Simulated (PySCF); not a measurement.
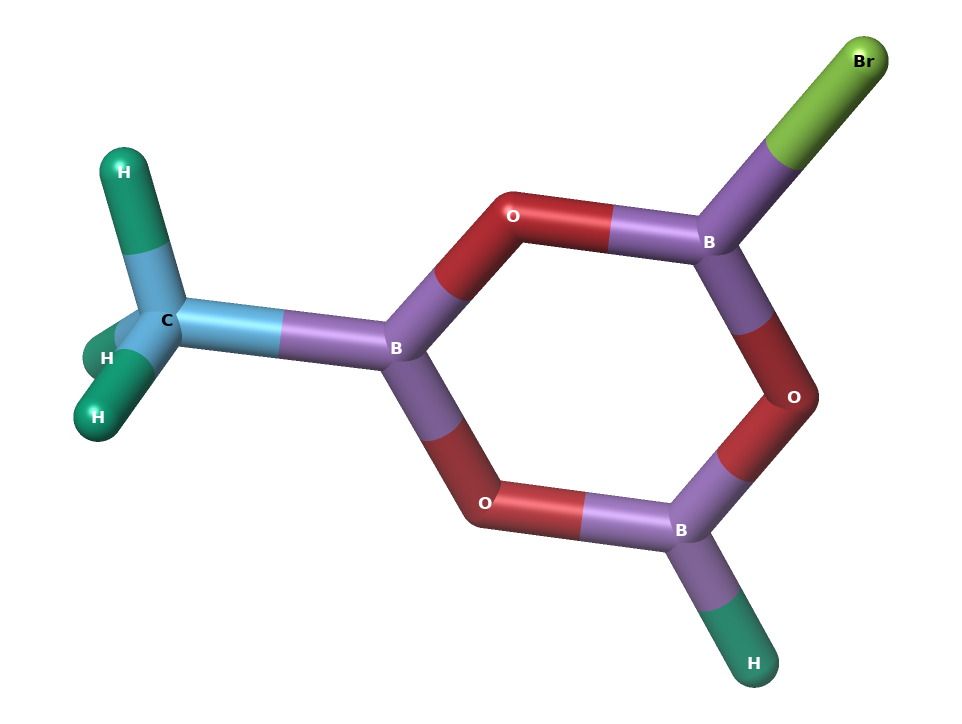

A stick model of a molecule. Every bond is drawn as one stick, whatever its order.

Computed geometry: GFN2-xTB optimisation. No frequency run is at hand to confirm it as a minimum.

Count the atoms of each element.

Answer. CH₄B₃BrO₃, 12 atoms: 1 carbon, 4 hydrogen, 3 boron, 1 bromine and 3 oxygen.

Describe its rings.

Answer. Independent rings (smallest set): 1 of 6 members.

Give the symmetry (Schoenflies symbol).

Answer. C1.

Write the SMILES.

Answer. CB1OBOB(Br)O1

Name functional groups in it.

Answer. Among them: B–H bond.

More results for the same structure follow; atom numbers are the same in all pictures, views and colours differ.

## Shape

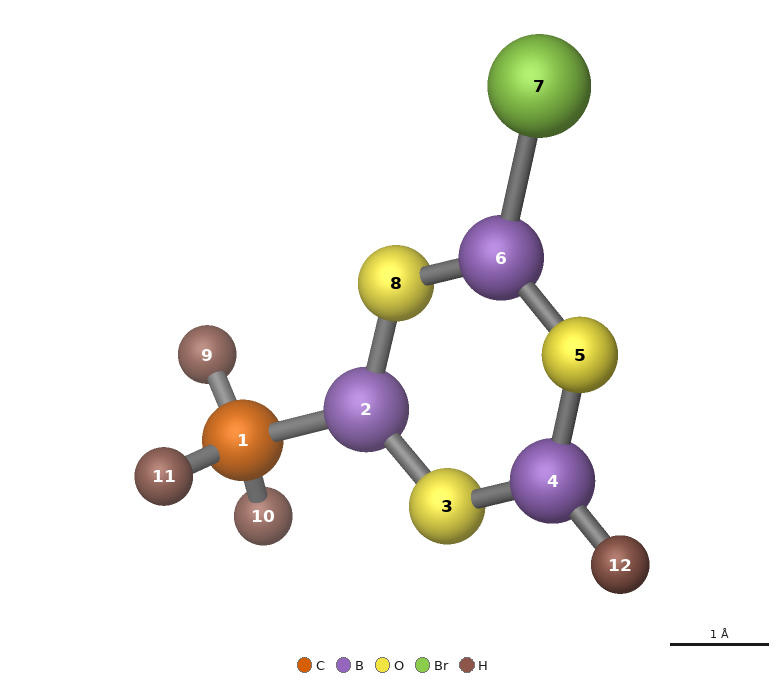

No frequency run is at hand to confirm it as a minimum.

What is the geometry at C1?

Answer. C1 has 4 neighbours (B2 at 1.58, H9 at 1.09, H10 at 1.09, H11 at 1.09 Å); the arrangement is tetrahedral.

How are the neighbours of atom 8 arranged?

Answer. O8 has 2 neighbours (B2 at 1.38, B6 at 1.35 Å); the arrangement is bent.

How are the neighbours of atom 3 arranged?

Answer. O3 has 2 neighbours (B2 at 1.37, B4 at 1.35 Å); the arrangement is bent.

How are the neighbours of atom 5 arranged?

Answer. O5 has 2 neighbours (B4 at 1.37, B6 at 1.36 Å); the arrangement is bent.

Which bond is the longest?

Answer. B6–Br7, 1.862 Å.

What is the dihedral angle O3–B2–O8–B6?

Answer. 0° in size, that is syn (eclipsed).

## Electronic properties

No frequency run is at hand to confirm it as a minimum. Level of theory: B3LYP/pcJ-1 (pcSseg-1 on Br), gas phase (PySCF 2.14.0).

Give the HOMO–LUMO gap at this level.

Answer. 7.50 eV.

What is the HOMO energy (Kohn–Sham orbital)?

Answer. −8.24 eV.

Give the dipole moment at this level.

Answer. 1.49 D.

## Spin–spin coupling

No frequency run is at hand to confirm it as a minimum. Level of theory: B3LYP/pcJ-1 (pcSseg-1 on Br) indirect spin-spin coupling, non-relativistic, gas phase (PySCF 2.14.0). Isotopes: 11B, 13C, 1H, 17O.

Give the spin–spin coupling constants of these pairs, with the number of bonds between them: B2/O3, O5/B6, B6/O8, B2/H10, B2/B6, B2/H9, B2/H11, B2/B4, B4/B6, C1/B4, C1/B6, B2/O5, B6/H12.

```json
{"pair": "B2, O3", "bonds apart": "1", "J (Hz)": "−3.6"}
{"pair": "O5, B6", "bonds apart": "1", "J (Hz)": "−9.3"}
{"pair": "B6, O8", "bonds apart": "1", "J (Hz)": "−10.3"}
{"pair": "B2, H10", "bonds apart": "2", "J (Hz)": "−6.3"}
{"pair": "B2, B6", "bonds apart": "2", "J (Hz)": "−1.0"}
{"pair": "B2, H9", "bonds apart": "2", "J (Hz)": "−6.5"}
{"pair": "B2, H11", "bonds apart": "2", "J (Hz)": "−6.0"}
{"pair": "B2, B4", "bonds apart": "2", "J (Hz)": "−1.2"}
{"pair": "B4, B6", "bonds apart": "2", "J (Hz)": "−1.3"}
{"pair": "C1, B4", "bonds apart": "3", "J (Hz)": "1.5"}
{"pair": "C1, B6", "bonds apart": "3", "J (Hz)": "2.0"}
{"pair": "B2, O5", "bonds apart": "3", "J (Hz)": "−2.6"}
{"pair": "B6, H12", "bonds apart": "3", "J (Hz)": "4.5"}
```

## Quadrupole coupling

No frequency run is at hand to confirm it as a minimum. Electric field gradients from the ground-state density, B3LYP/pcJ-1 (pcSseg-1 on Br) (PySCF 2.14.0), non-relativistic apart from any core potentials.

Give the largest field-gradient component, the quadrupole coupling constant and the asymmetry for 11B at B2 (Q = 40.59 mb), 17O at O3 (Q = −25.6 mb), 11B at B4 (Q = 40.59 mb), 17O at O5 (Q = −25.6 mb), 11B at B6 (Q = 40.59 mb), 79Br at Br7 (Q = 313 mb), 17O at O8 (Q = −25.6 mb), 2H at H9 (Q = 2.86 mb), 2H at H10 (Q = 2.86 mb), 2H at H11 (Q = 2.86 mb), 2H at H12 (Q = 2.86 mb).

| atom | V_zz (a.u.) | e²qQ/h (MHz) | η |
| --- | --- | --- | --- |
| B2 | 0.364 | 3.47 | 0.63 |
| O3 | −0.861 | 5.18 | 0.74 |
| B4 | 0.374 | 3.57 | 0.57 |
| O5 | −0.813 | 4.89 | 0.88 |
| B6 | 0.270 | 2.58 | 0.15 |
| Br7 | 4.503 | 331.2 | 0.48 |
| O8 | −0.822 | 4.94 | 0.92 |
| H9 | 0.310 | 0.209 | 0.01 |
| H10 | 0.311 | 0.209 | 0.00 |
| H11 | 0.310 | 0.208 | 0.00 |
| H12 | 0.234 | 0.157 | 0.03 |

The geometry is semi-empirical. Around B, Br such bond lengths and angles can be off by a tenth of an ångström or more and by several degrees, and values that hang on the shape move with them.

Run time: the PySCF run behind this (12 atoms in its input) took 54 s of wall time on one thread (processor not recorded).
